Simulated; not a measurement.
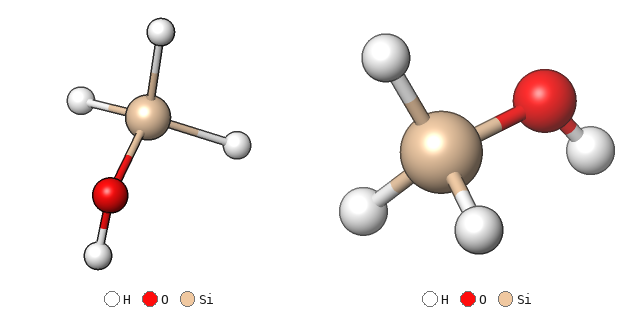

Two views of one molecule.

Describe the molecule.

The molecule is H4OSi. The point group is Cs. Coordination: 1 O bent; 1 Si tetrahedral.

More results for the same structure follow; atom numbers are the same in all pictures, views and colours differ. The geometry was computed by an optimisation with PBE0-D4/def2-TZVP.

## Dipole moment

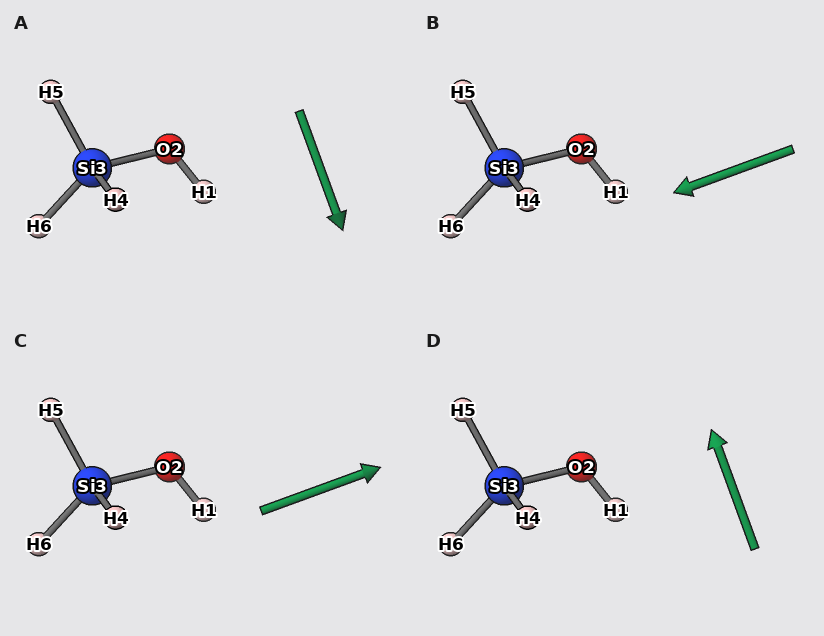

The same molecule four times, each with an arrow. Properties computed with RKS PBE0-D4/def2-TZVP.

Which arrow points along the dipole moment, from the negative to the positive end?

Answer. A. The dipole moment is 1.36 D; it points from the side of H5 to the side of H1 (the outermost atoms at the two ends).

## Vibrations

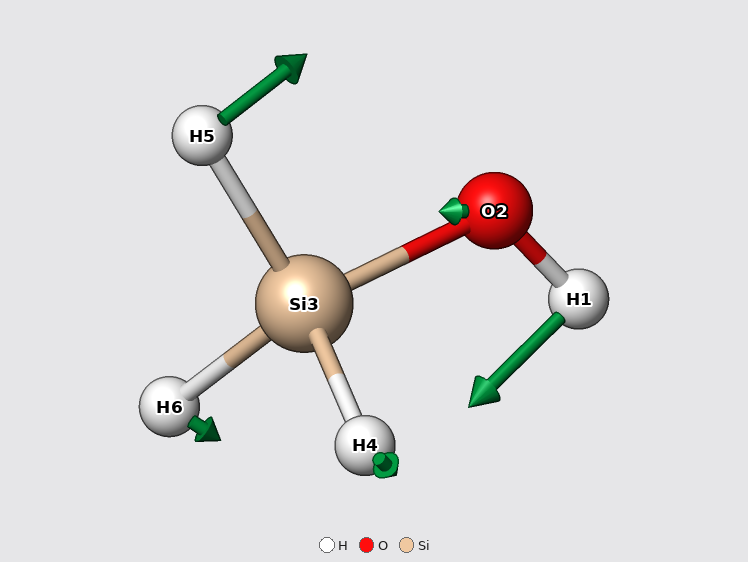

The arrows show one normal mode. Harmonic vibrations computed with RKS PBE0-D4/def2-TZVP at a stationary point of the same level.

Estimate its harmonic wavenumber.

Answer. 908 cm⁻¹; it is mode 5 of 12 counted from the lowest.

## Charges

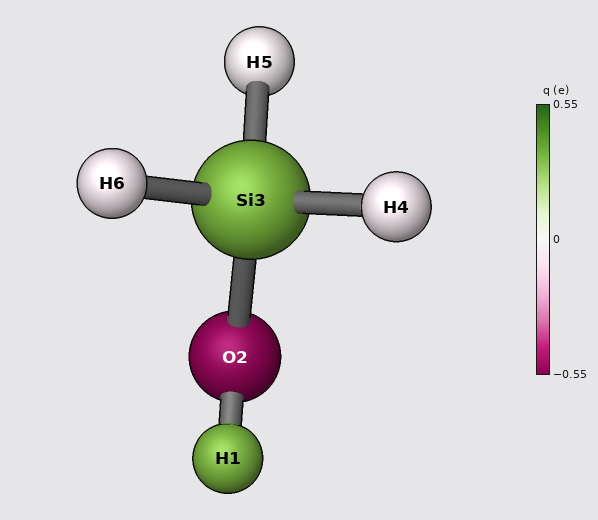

Atoms are coloured by their Mulliken charges. Method: RKS PBE0-D4/def2-TZVP.

Which atom carries the highest charge (most positive or least negative)?

Answer. Si3 (0.33 e).

And the lowest?

Answer. O2 (−0.53 e).

Give the Mulliken charges atom by atom.

| atom | value (e) |
| --- | --- |
| H1 | 0.32 |
| O2 | −0.53 |
| Si3 | 0.33 |
| H4 | −0.05 |
| H5 | −0.03 |
| H6 | −0.05 |

Mulliken values depend strongly on the basis set and can even reverse the polarity of a bond.

Wall-clock times with 6 atoms in the input: PBE0-D4/def2-TZVP relaxation, 12 s; PBE0-D4/def2-TZVP vibrational analysis, 46 s. They ran on 4 threads of AMD EPYC. Launch command: `dft run in.yaml --threads 4 --pin off --events-out ev --progress --plain --max-ram 9574MiB`. The times give a sense of scale, and aren't a controlled comparison. The hosts were shared, and the program was a development build.
